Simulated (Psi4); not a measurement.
**SF (SMILES F[S]) at U-r2SCAN/cc-pCVQZ (density fitting, sweep point 7)**

What is the vertical doublet–quartet gap of SF at U-r2SCAN/cc-pCVQZ (density fitting, sweep point 7)? 

Program for the calculation: Psi4 1.11.

**1. The structure to begin with**

SF has 2 atoms, charge 0, and is taken as a doublet. As SMILES, `F[S]`. The coordinates come from a PBE0-D4/def2-TZVP relaxation.

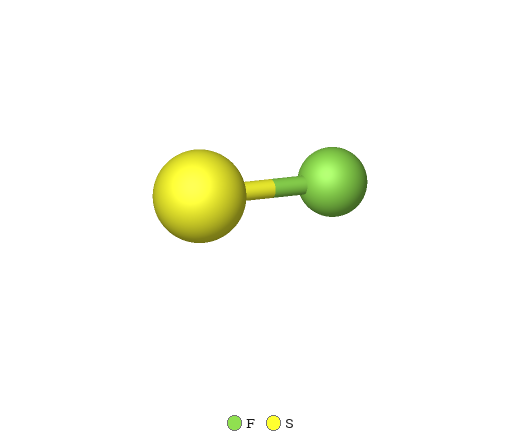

Viewed from a chosen angle; fluorine green, sulfur yellow.

**2. A single-point energy at U-r2SCAN/cc-pCVQZ (density fitting, sweep point 7)**

Input file fs.inp:

```
memory 1600 MB

molecule m {
  0 2
  F      0.000000     0.000000     0.016120
  S      0.000000     0.000000     1.610410
  symmetry c1
}

set globals {
  reference uks
  puream true
  scf_type df
  dft_radial_points 99
  dft_spherical_points 590
  maxiter 100
}

result, w = energy('r2scan/cc-pCVQZ', return_wfn=True)
```

Launch:

```console
$ psi4 fs.inp fs.out -n 1
```

fs.out:

```text
[...]
  Running in c1 symmetry.
[...]
  Nuclear repulsion =   47.796522801046237
[...]
  Multiplicity = 2
[...]
  Nalpha       = 13
  Nbeta        = 12
[...]
    Number of basis functions: 193
[...]
   @DF-UKS iter   1:  -497.93431644836699   -2.05102e-01   2.19139e-03 ADIIS/DIIS
[...]
   @DF-UKS iter   9:  -497.96573539344399   -3.71739e-08   3.48725e-07 DIIS
[...]
   @S^2 Observed:                7.580545509E-01
[...]
    Orbital Energies [Eh]
    ---------------------
    Alpha Occupied:
       1A    -88.622042     2A    -24.541670     3A     -7.930434
       4A     -5.880767     5A     -5.879357     6A     -5.862667
       7A     -1.214504     8A     -0.695091     9A     -0.480000
      10A     -0.467434    11A     -0.448670    12A     -0.284853
      13A     -0.236610
    Alpha Virtual:
      14A     -0.092126    15A      0.180393    16A      0.200338
      17A      0.213673    18A      0.214154    19A      0.214803
      20A      0.225748    21A      0.263319    22A      0.293172
      23A      0.360119    24A      0.580279    25A      0.611816
[...]
  @DF-UKS Final Energy:  -497.96573539344399
   => Energetics <=
    Nuclear Repulsion Energy =             47.7965228010462369
    One-Electron Energy =                -783.9003127268156277
    Two-Electron Energy =                 274.1916501131479436
    DFT Exchange-Correlation Energy =     -36.0535955808225310
    Empirical Dispersion Energy =           0.0000000000000000
    VV10 Nonlocal Energy =                  0.0000000000000000
    Total Energy =                       -497.9657353934439925
[...]
 Multipole Moments:
 ------------------------------------------------------------------------------------
     Multipole            Electronic (a.u.)      Nuclear  (a.u.)        Total (a.u.)
 ------------------------------------------------------------------------------------
 L = 1.  Multiply by 2.5417464519 to convert [e a0] to [Debye]
 Dipole X            :          0.0000000            0.0000000            0.0000000
 Dipole Y            :         -0.0000000            0.0000000           -0.0000000
 Dipole Z            :         -0.7206100            0.9590779            0.2384679
 Magnitude           :                                                    0.2384679
[...]
```

It took 29 s on 1 thread of Intel Xeon at 2.70GHz, shared host; peak memory 1.4 GiB.

**3. The quartet at the same level**

Input file job.in:

```
memory 1600 mb

molecule {
  0 4
  F      0.000000     0.000000     0.016120
  S      0.000000     0.000000     1.610410
  units angstrom
  symmetry c1
}

set globals {
  reference            uks
  puream               true
  scf_type             df
  dft_radial_points    99
  dft_spherical_points 590
  maxiter              100
}

e_tot = energy('r2scan/cc-pCVQZ')
print_variables()
```

Launch:

```console
$ psi4 job.in job.out -n 1
```

job.out:

```text
[...]
  Running in c1 symmetry.
[...]
  Nuclear repulsion =   47.796522801046237
[...]
  Multiplicity = 4
[...]
  Nalpha       = 14
  Nbeta        = 11
[...]
    Number of basis functions: 193
[...]
   @DF-UKS iter   1:  -497.83687070189200   -1.07656e-01   2.35205e-03 ADIIS/DIIS
[...]
   @DF-UKS iter   8:  -497.87536536159541   -9.75710e-08   6.91825e-07 DIIS
[...]
   @S^2 Observed:                3.753637053E+00
[...]
    Orbital Energies [Eh]
    ---------------------
    Alpha Occupied:
       1A    -88.646717     2A    -24.519422     3A     -7.949133
       4A     -5.897428     5A     -5.897428     6A     -5.893869
       7A     -1.208876     8A     -0.729965     9A     -0.493689
      10A     -0.462957    11A     -0.462957    12A     -0.299149
      13A     -0.299149    14A     -0.133574
    Alpha Virtual:
      15A      0.159452    16A      0.175146    17A      0.175151
      18A      0.184116    19A      0.184116    20A      0.205308
      21A      0.249034    22A      0.249034    23A      0.335298
      24A      0.559197    25A      0.606664    26A      0.606664
[...]
  @DF-UKS Final Energy:  -497.87536536159541
   => Energetics <=
    Nuclear Repulsion Energy =             47.7965228010462369
    One-Electron Energy =                -783.7218350627532573
    Two-Electron Energy =                 274.1384372179314255
    DFT Exchange-Correlation Energy =     -36.0884903178197973
    Empirical Dispersion Energy =           0.0000000000000000
    VV10 Nonlocal Energy =                  0.0000000000000000
    Total Energy =                       -497.8753653615954136
[...]
 Multipole Moments:
 ------------------------------------------------------------------------------------
     Multipole            Electronic (a.u.)      Nuclear  (a.u.)        Total (a.u.)
 ------------------------------------------------------------------------------------
 L = 1.  Multiply by 2.5417464519 to convert [e a0] to [Debye]
 Dipole X            :          0.0000000            0.0000000            0.0000000
 Dipole Y            :         -0.0000000            0.0000000           -0.0000000
 Dipole Z            :         -0.7862926            0.9590779            0.1727853
 Magnitude           :                                                    0.1727853
[...]
```

It took 28 s on 1 thread of Intel Xeon at 2.70GHz, shared host; peak memory 1.4 GiB.

**4. Outcome**

At U-r2SCAN/cc-pCVQZ (density fitting, sweep point 7):

| quantity | value |
| --- | --- |
| doublet: total energy | -497.96574 Eh |
| doublet: dipole moment | 0.61 D |
| doublet: HOMO energy (highest over α and β) | -6.09 eV |
| doublet: LUMO energy (lowest over α and β) | -5.08 eV |
| doublet: ⟨S²⟩ | 0.758 |
| quartet: total energy | -497.87537 Eh |
| quartet: dipole moment | 0.44 D |
| quartet: HOMO energy (highest over α and β) | -3.63 eV |
| quartet: ⟨S²⟩ | 3.754 |
| vertical energy of the quartet above the doublet | 2.459 eV |

At this shape the quartet lies 2.46 eV (237 kJ/mol) above the doublet.
